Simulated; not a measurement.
# CH3LiN with multiplicity 2: molecular dynamics, part 2 of 2

The plan is to follow the molecule's vibrations and see whether its bonds hold. The start is relaxed first. Runs: 150 steps of 0.5 fs at constant energy, with velocities drawn for 200 K; 150 steps of 1 fs at constant energy, with velocities drawn for 300 K. SMILES of the start: [Li][NH][CH2].

UKS PBE0-D4/cc-pVDZ. Earlier steps stand in the parts before.

## (9) What the atoms did

One step in 6; energies are changes from step 0:

```csv
time (fs),T (K),potential energy change (meV/atom),total energy change (meV/atom)
0.0,300,0.0,0.00
6.0,107,17.3,0.70
12.0,240,5.8,0.55
18.0,188,10.0,0.35
24.0,124,15.9,0.67
30.0,192,10.3,0.95
36.0,119,16.2,0.66
42.0,262,3.3,0.01
48.0,225,6.8,0.32
54.0,117,16.5,0.73
60.0,238,5.5,0.18
66.0,135,14.6,0.32
72.0,87,19.3,0.92
78.0,152,13.4,0.69
84.0,175,11.0,0.19
90.0,191,9.8,0.44
96.0,186,10.5,0.70
102.0,149,13.5,0.45
108.0,220,7.1,0.27
114.0,115,16.7,0.74
120.0,117,16.7,0.93
126.0,210,8.1,0.37
132.0,188,9.9,0.30
138.0,215,7.9,0.59
144.0,221,7.3,0.48
150.0,216,7.5,0.23
```

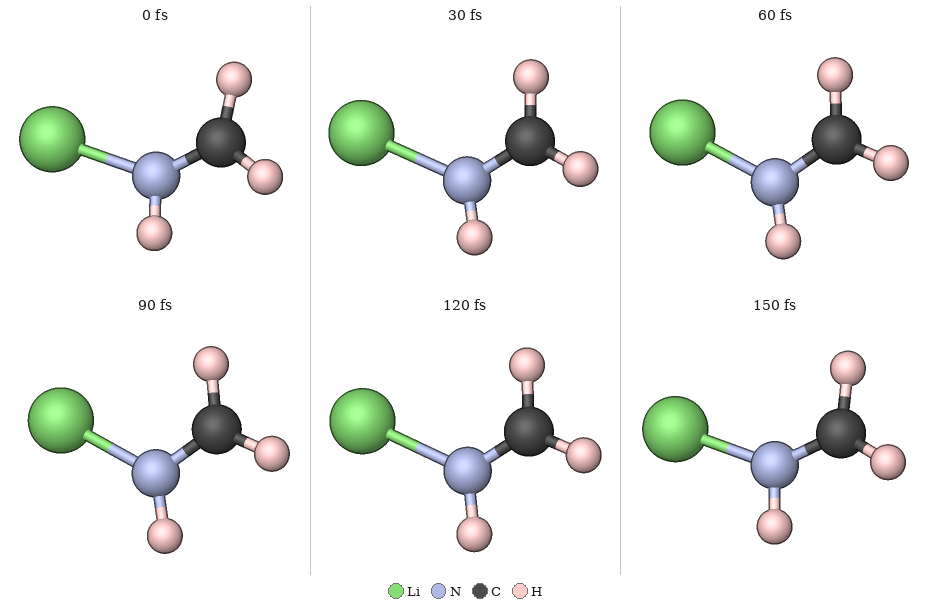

The system at six times, viewed from a chosen angle. Sticks join atoms within a bonding distance in each frame.

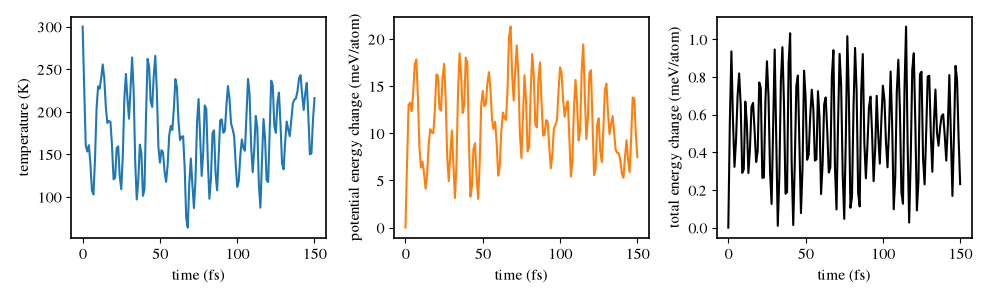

Traces against time; each panel has its own scale.

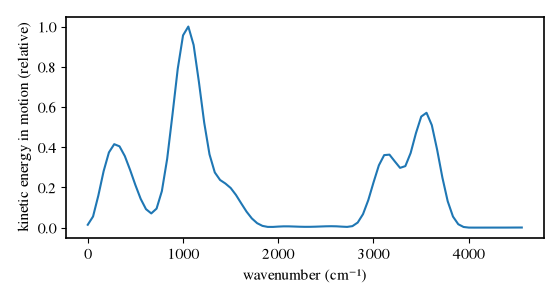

Power spectrum of the mass-weighted velocities; a run of 150 fs resolves no finer than about 440 cm⁻¹.

Maxima of the velocity power spectrum (cm⁻¹, relative height; resolution about 440 cm⁻¹): 280 (42), 1060 (100), 3170 (36), 3560 (57).

## (10) Positions and forces

Positions (Å) and forces (eV/Å):

```xyz
6
time_fs=19.0 T=160 dE=0.0750
Li   -2.326   -0.658    0.051    0.222    0.064   -0.013
N    -0.245   -0.423   -0.231   -1.145    0.197   -0.169
C     0.551    0.490    0.142   -0.187   -0.376    0.260
H     0.157   -1.222   -0.697    0.741   -0.490   -0.116
H     1.632    0.472    0.129    0.687   -0.229   -0.380
H     0.108    1.344    0.618   -0.319    0.835    0.418
6
time_fs=38.0 T=151 dE=0.0780
Li   -2.290   -0.591    0.061    0.182   -0.025   -0.030
N    -0.225   -0.465   -0.250   -1.244    0.197    0.791
C     0.494    0.491    0.168    1.140    0.179   -0.780
H     0.355   -1.184   -0.654    0.255   -0.499   -0.540
H     1.559    0.510   -0.092    0.330    0.026    0.334
H     0.140    1.379    0.683   -0.664    0.122    0.225
6
time_fs=56.0 T=172 dE=0.0683
Li   -2.176   -0.536    0.059   -0.154   -0.051    0.021
N    -0.249   -0.498   -0.233    0.339   -0.211   -0.691
C     0.476    0.496    0.140    0.034    1.036    1.327
H     0.273   -1.191   -0.790   -0.018    0.135    0.309
H     1.588    0.627    0.080   -0.699   -0.355   -0.389
H    -0.045    1.286    0.757    0.498   -0.554   -0.578
6
time_fs=75.0 T=215 dE=0.0443
Li   -2.120   -0.506    0.062   -0.406   -0.072    0.028
N    -0.258   -0.509   -0.250    0.695   -0.160    0.155
C     0.454    0.488    0.169   -0.285    0.916   -0.032
H     0.361   -1.187   -0.703   -0.217   -0.148   -0.199
H     1.516    0.641   -0.087   -0.064   -0.187    0.189
H    -0.059    1.311    0.714    0.277   -0.349   -0.143
6
time_fs=94.0 T=230 dE=0.0376
Li   -2.223   -0.515    0.074    0.076   -0.091   -0.048
N    -0.215   -0.513   -0.244   -0.492    0.492    0.030
C     0.459    0.506    0.154   -0.375   -1.018   -0.051
H     0.371   -1.151   -0.782    0.056   -0.236   -0.010
H     1.518    0.542   -0.004    1.018    0.405   -0.165
H    -0.026    1.290    0.717   -0.284    0.447    0.244
6
time_fs=112.0 T=195 dE=0.0554
Li   -2.312   -0.561    0.073    0.227   -0.009   -0.049
N    -0.206   -0.485   -0.246   -0.053   -0.208    0.038
C     0.504    0.501    0.157   -0.097   -0.812   -0.598
H     0.273   -1.266   -0.743    0.113    0.823    0.356
H     1.596    0.621   -0.005   -0.324   -0.117    0.080
H    -0.048    1.291    0.671    0.133    0.323    0.171
6
time_fs=131.0 T=164 dE=0.0733
Li   -2.306   -0.619    0.053    0.271   -0.009   -0.030
N    -0.251   -0.456   -0.239    0.583    0.208    0.355
C     0.525    0.502    0.155    0.809   -0.223   -0.445
H     0.364   -1.200   -0.629   -0.690    0.298    0.005
H     1.634    0.435   -0.071   -0.949    0.294    0.486
H     0.157    1.409    0.688   -0.025   -0.568   -0.371
6
time_fs=150.0 T=216 dE=0.0448
Li   -2.205   -0.676    0.024   -0.241    0.004    0.057
N    -0.319   -0.406   -0.204    0.723   -0.524   -0.866
C     0.562    0.482    0.130   -0.123    0.604    0.627
H     0.136   -1.208   -0.681   -0.172    0.230    0.485
H     1.671    0.370    0.110   -0.603   -0.066   -0.264
H     0.150    1.409    0.579    0.416   -0.247   -0.038
```

Reading of run 2. The temperature starts at 300 K and averages 177 K in the second half, where it ranges from 87 to 243 K. The total energy strays from its start by at most 1.07 meV/atom, 7.1 % of the mean kinetic energy, which is poor: the step of 1 fs is too long for the fastest motion. No bond forms or breaks.

## (11) Results

What follows sums up all 2 parts.

| quantity | value |
| --- | --- |
| relaxation of the start | 9 moves, 0.172 eV lower |
| run 1: length | 150 steps of 0.5 fs |
| run 1: temperature, first and last step | 200 and 155 K |
| run 1: temperature, second half | mean 84 K, from 23 to 155 K |
| run 1: potential energy, second half | +10 meV/atom from this run's first step |
| run 1: largest change of the total energy | 0.06 meV/atom |
| run 1: bonds formed or broken | 0 |
| run 2: length | 150 steps of 1 fs |
| run 2: temperature, first and last step | 300 and 216 K |
| run 2: temperature, second half | mean 177 K, from 87 to 243 K |
| run 2: potential energy, second half | +11 meV/atom from this run's first step |
| run 2: largest change of the total energy | 1.07 meV/atom |
| run 2: bonds formed or broken | 0 |

**Reading.** Mean temperatures of the second halves: 84 K, 177 K. No bond formed or broke in any run. A run of 150 fs with 6 atoms shows the motion but fixes no equilibrium value. The nuclei move classically, without zero-point motion, which matters most for hydrogen.

Wall times with 6 atoms in the input: PBE0-D4/cc-pVDZ relaxation, 35 s; PBE0-D4/cc-pVDZ dynamics (2 runs), 4.9 to 5.7 min each. They ran on one thread of Intel Xeon Platinum 8559C (Emerald Rapids). Launch command: `dft run input.yaml --threads 1 --pin off --max-ram 2048MiB --backend cpu --events-out ev --progress --plain --runs-dir out`. Each time covers all that its run computed. The hosts were shared with other jobs. The program was a development build.
